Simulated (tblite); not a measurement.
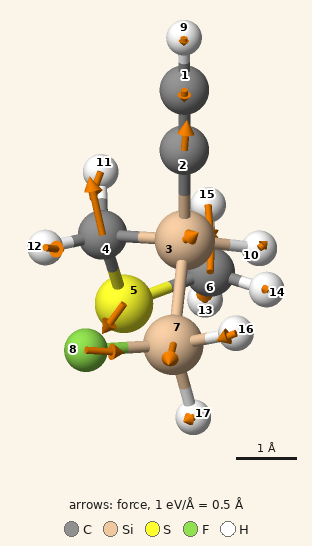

Starting geometry of C$_{4}$H$_{9}$FSSi$_{2}$ with the computed forces as orange arrows. The picture is a ball-and-stick view, seen from a free direction.

Level of theory: GFN2-xTB geometry optimisation, gas phase (tblite 0.8.0). 

Is this structure relaxed? If not, where do the atoms go?

It isn't relaxed: the largest force vector, on C4, is 2.06 eV/Å. The final displacements have little in common with the starting forces (cosine between the two patterns 0.29). The largest move after the best rigid fit is that of F8, 2.60 Å. Largest moves by element: F 2.60 Å, H 2.57 Å, C 0.34 Å, Si 0.16 Å, S 0.08 Å. Some distances before and after: Si3–Si7 2.234 → 2.310 Å, C6–H15 1.141 → 1.087 Å, Si3–C4 1.863 → 1.915 Å, Si7–F8 1.667 → 1.616 Å. Among the angles between lasting bonds that change: Si3–Si7–H16 105.1° → 116.7°, C4–S5–C6 110.1° → 100.1°, F8–Si7–H17 113.1° → 103.2°. Among other motions, groups turn about Si3–Si7 by about 135°. The energy falls by 0.670 eV in 277 geometry steps. Cost: 4.1 s on 1 thread of Arm Neoverse N1, with other jobs on the host.
